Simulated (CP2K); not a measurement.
# PBE/def2-SVPD run of C2HF3 (trifluoroethylene)

What is the vertical singlet–triplet gap of C2HF3 (trifluoroethylene) at PBE/def2-SVPD? 

The calculation is run with CP2K 2026.2.

2 further runs of the same task are left out: 1 that didn't finish, 1 set aside as unsound or not needed.

## (1) The system as given

The species is C2HF3 (6 atoms), meant as a singlet with charge 0. SMILES: `FC=C(F)F`. Geometry: relaxed at PBE0-D4/def2-TZVP.

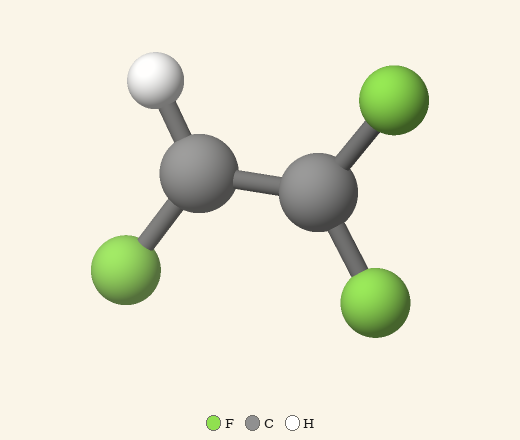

The structure, seen from a chosen angle (fluorine green, carbon grey, hydrogen white).

## (2) A single-point energy at PBE/def2-SVPD

mol.inp

```
&GLOBAL
    PROJECT mol
    RUN_TYPE ENERGY
    PRINT_LEVEL MEDIUM
&END GLOBAL

&FORCE_EVAL
    METHOD QS
    &DFT
        BASIS_SET_FILE_NAME ./def2_svpd.basis
        POTENTIAL_FILE_NAME POTENTIAL
        # Quickstep
        &QS
            METHOD GAPW
            EPS_DEFAULT 1.0E-10
        &END QS
        &MGRID
            CUTOFF 280
            REL_CUTOFF 50
            NGRIDS 4
        &END MGRID
        &POISSON
            PERIODIC NONE
            POISSON_SOLVER MULTIPOLE
        &END POISSON
        &SCF
            SCF_GUESS ATOMIC
            EPS_SCF 1.0E-07
            MAX_SCF 40
            &OT
                MINIMIZER CG
                PRECONDITIONER FULL_SINGLE_INVERSE
            &END OT
            &OUTER_SCF
                EPS_SCF 1.0E-07
                MAX_SCF 10
            &END OUTER_SCF
        &END SCF
        &XC
            &XC_FUNCTIONAL
                &GGA_X_PBE
                &END GGA_X_PBE
                &GGA_C_PBE
                &END GGA_C_PBE
            &END XC_FUNCTIONAL
        &END XC
        &PRINT
            &MOMENTS
                PERIODIC F
                REFERENCE COM
                MAX_MOMENT 1
            &END MOMENTS
            &MO_CUBES
                NLUMO 3
                NHOMO -1
                WRITE_CUBE F
            &END MO_CUBES
            &LOWDIN ON
            &END LOWDIN
            &HIRSHFELD OFF
            &END HIRSHFELD
            &MO_MOLDEN ON
                NDIGITS 8
                NLUMO 3
            &END MO_MOLDEN
        &END PRINT
    &END DFT
    # atoms, cell and kinds
    &SUBSYS
        &CELL
            ABC 10.4 11.1 11.2
            PERIODIC NONE
        &END CELL
        &COORD
            F     -0.886000    -0.775600     1.311900
            C     -0.353300     0.181600     0.553600
            C      0.342700    -0.121300    -0.526600
            F      0.577800    -1.334100    -0.955300
            F      0.885500     0.787000    -1.303100
            H     -0.524600     1.198400     0.873400
        &END COORD
        &TOPOLOGY
            &CENTER_COORDINATES
            &END CENTER_COORDINATES
        &END TOPOLOGY
        &KIND F
            BASIS_SET def2-SVPD
            POTENTIAL ALL
            LEBEDEV_GRID 194
            RADIAL_GRID 100
        &END KIND
        &KIND C
            BASIS_SET def2-SVPD
            POTENTIAL ALL
            LEBEDEV_GRID 194
            RADIAL_GRID 100
        &END KIND
        &KIND H
            BASIS_SET def2-SVPD
            POTENTIAL ALL
            LEBEDEV_GRID 194
            RADIAL_GRID 100
        &END KIND
    &END SUBSYS
&END FORCE_EVAL
```

On the command line:

```sh
OMP_NUM_THREADS=1 cp2k.psmp -i mol.inp -o mol.out
```

The log of the run:

```text
CP2K| version string:                                       CP2K version 2026.2
[...]
 GLOBAL| Method name                                                        CP2K
[...]
 GLOBAL| Run type                                                         ENERGY
[...]
 DFT| Spin restricted Kohn-Sham (RKS) calculation                            RKS
 DFT| Multiplicity                                                             1
[...]
 DFT| Charge                                                                   0
[...]
 FUNCTIONAL| GGA_X_PBE:
[...]
 FUNCTIONAL| GGA_C_PBE:
[...]
 QS| Method:                                                                GAPW
[...]
 QS| Density cutoff [a.u.]:                                                140.0
[...]
 QS| Relative density cutoff [a.u.]:                                        25.0
[...]
                             - Atoms:                                          6
[...]
                             - Spherical basis functions:                    117
[...]
 Number of electrons:                                                         40
[...]
     1 OT CG       0.80E-01    1.0     0.47798999      -360.0330890934 -3.60E+02
[...]
    25 OT CG       0.96E-02    1.0     0.00000009      -375.6606641754  0.00E+00
  *** SCF run converged in    25 steps ***
[...]
  Overlap energy of the core charge distribution:               0.00000738343213
  Self energy of the core charge distribution:               -373.32613625136639
  Core Hamiltonian energy:                                    -28.05603188370116
  Hartree energy:                                              83.18181171466955
  Exchange-correlation energy:                                -14.50468496872869
[...]
                     Mulliken Population Analysis
 #  Atom  Element  Kind  Atomic population                           Net charge
       1     F        1          9.431820                             -0.431820
       2     C        2          5.665712                              0.334288
       3     C        2          4.985302                              1.014698
       4     F        1          9.422888                             -0.422888
       5     F        1          9.384782                             -0.384782
       6     H        3          1.109496                             -0.109496
 # Total charge                             40.000000                 -0.000000
[...]
  Dipole moment [Debye]
    X= -0.9155916E-01 Y=  0.1139794E+01 Z=  0.2051631E+00  Total=      1.1617254
[...]
 HOMO - LUMO gap [eV] :    5.658772
 ENERGY| Total FORCE_EVAL ( QS ) energy [hartree]           -375.660664175416798
[...]
```

It took 2.8 min on 1 thread of Arm Neoverse V2, shared host; peak memory 0.72 GiB.

## (3) The triplet at the same level

run.inp

```
&GLOBAL
   PROJECT run
   RUN_TYPE ENERGY
   PRINT_LEVEL MEDIUM
&END GLOBAL

&FORCE_EVAL
   METHOD QUICKSTEP
   &DFT
      BASIS_SET_FILE_NAME ./def2_svpd.basis
      POTENTIAL_FILE_NAME POTENTIAL
      CHARGE 0
      MULTIPLICITY 3
      UKS T
      &QS
         METHOD GAPW
         EPS_DEFAULT 1.0E-10
      &END QS
      &MGRID
         CUTOFF 280
         REL_CUTOFF 50
         NGRIDS 4
      &END MGRID
      &POISSON
         PERIODIC NONE
         POISSON_SOLVER MULTIPOLE
      &END POISSON
      &SCF
         SCF_GUESS ATOMIC
         EPS_SCF 1.0E-06
         MAX_SCF 30
         &OT ON
            MINIMIZER DIIS
            PRECONDITIONER FULL_ALL
         &END OT
         &OUTER_SCF
            EPS_SCF 1.0E-06
            MAX_SCF 8
         &END OUTER_SCF
      &END SCF
      &XC
         &XC_FUNCTIONAL
            &GGA_X_PBE
            &END GGA_X_PBE
            &GGA_C_PBE
            &END GGA_C_PBE
         &END XC_FUNCTIONAL
      &END XC
      &PRINT
         &MOMENTS
            PERIODIC F
            REFERENCE COM
            MAX_MOMENT 1
         &END MOMENTS
         &MO_CUBES
            NLUMO 5
            NHOMO -1
            WRITE_CUBE F
         &END MO_CUBES
         &LOWDIN ON
         &END LOWDIN
         &HIRSHFELD OFF
         &END HIRSHFELD
      &END PRINT
   &END DFT
   &SUBSYS
      &CELL
         ABC [angstrom] 10.4 11.1 11.2
         PERIODIC NONE
      &END CELL
      &COORD
         F     -0.886000    -0.775600     1.311900
         C     -0.353300     0.181600     0.553600
         C      0.342700    -0.121300    -0.526600
         F      0.577800    -1.334100    -0.955300
         F      0.885500     0.787000    -1.303100
         H     -0.524600     1.198400     0.873400
      &END COORD
      &TOPOLOGY
         &CENTER_COORDINATES
         &END CENTER_COORDINATES
      &END TOPOLOGY
      &KIND F
         BASIS_SET def2-SVPD
         POTENTIAL ALL
         LEBEDEV_GRID 194
         RADIAL_GRID 100
      &END KIND
      &KIND C
         BASIS_SET def2-SVPD
         POTENTIAL ALL
         LEBEDEV_GRID 194
         RADIAL_GRID 100
      &END KIND
      &KIND H
         BASIS_SET def2-SVPD
         POTENTIAL ALL
         LEBEDEV_GRID 194
         RADIAL_GRID 100
      &END KIND
   &END SUBSYS
&END FORCE_EVAL
```

On the command line:

```sh
OMP_NUM_THREADS=1 cp2k.psmp -i run.inp -o run.out
```

The log of the run, cut to the lines that bear on the results:

```text
CP2K| version string:                                       CP2K version 2026.2
[...]
 GLOBAL| Method name                                                        CP2K
[...]
 GLOBAL| Run type                                                         ENERGY
[...]
 DFT| Spin unrestricted (spin-polarized) Kohn-Sham calculation               UKS
 DFT| Multiplicity                                                             3
[...]
 DFT| Charge                                                                   0
[...]
 FUNCTIONAL| GGA_X_PBE:
[...]
 FUNCTIONAL| GGA_C_PBE:
[...]
 QS| Method:                                                                GAPW
[...]
 QS| Density cutoff [a.u.]:                                                140.0
[...]
 QS| Relative density cutoff [a.u.]:                                        25.0
[...]
                             - Atoms:                                          6
[...]
                             - Spherical basis functions:                    117
[...]
 Number of electrons:                                                         21
[...]
     1 OT DIIS     0.15E+00    1.8     0.12190793      -360.8385843608 -3.61E+02
[...]
    13 OT DIIS     0.15E+00    1.9     0.00000062      -375.4892596955 -2.28E-09
  *** SCF run converged in    13 steps ***
[...]
  Overlap energy of the core charge distribution:               0.00000738343213
  Self energy of the core charge distribution:               -373.32613625136639
  Core Hamiltonian energy:                                    -27.75997780496207
  Hartree energy:                                              83.06161779136968
  Exchange-correlation energy:                                -14.54927333413631
[...]
                     Mulliken Population Analysis
 #  Atom  Element  Kind  Atomic population (alpha,beta) Net charge  Spin moment
       1     F        1         4.761074     4.643026    -0.404100     0.118048
       2     C        2         3.336778     2.344387     0.318835     0.992392
       3     C        2         2.913242     2.081430     1.005328     0.831813
       4     F        1         4.749556     4.673026    -0.422582     0.076529
       5     F        1         4.731823     4.644970    -0.376793     0.086853
[...]
  Dipole moment [Debye]
    X= -0.2064682E+00 Y=  0.8985426E+00 Z=  0.3667957E+00  Total=      0.9922434
[...]
 HOMO - LUMO gap [eV] :    4.442800
 ENERGY| Total FORCE_EVAL ( QS ) energy [hartree]           -375.489259695513624
[...]
```

Wall time 85 s (1 thread of Arm Neoverse V2, shared host); peak memory 0.89 GiB.

## (4) Results

Level: PBE/def2-SVPD.

| quantity | value |
| --- | --- |
| singlet: total energy | -375.66066 Eh |
| singlet: dipole moment | 1.16 D |
| singlet: HOMO energy | -6.32 eV |
| singlet: LUMO energy | -0.66 eV |
| singlet: HOMO–LUMO gap | 5.66 eV |
| triplet: total energy | -375.48926 Eh |
| triplet: dipole moment | 0.99 D |
| triplet: HOMO energy (highest over α and β) | -1.66 eV |
| triplet: ⟨S²⟩ | 2.005 |
| vertical energy of the triplet above the singlet | 4.664 eV |

**Reading.** At this shape the triplet lies 4.66 eV (108 kcal/mol) above the singlet.
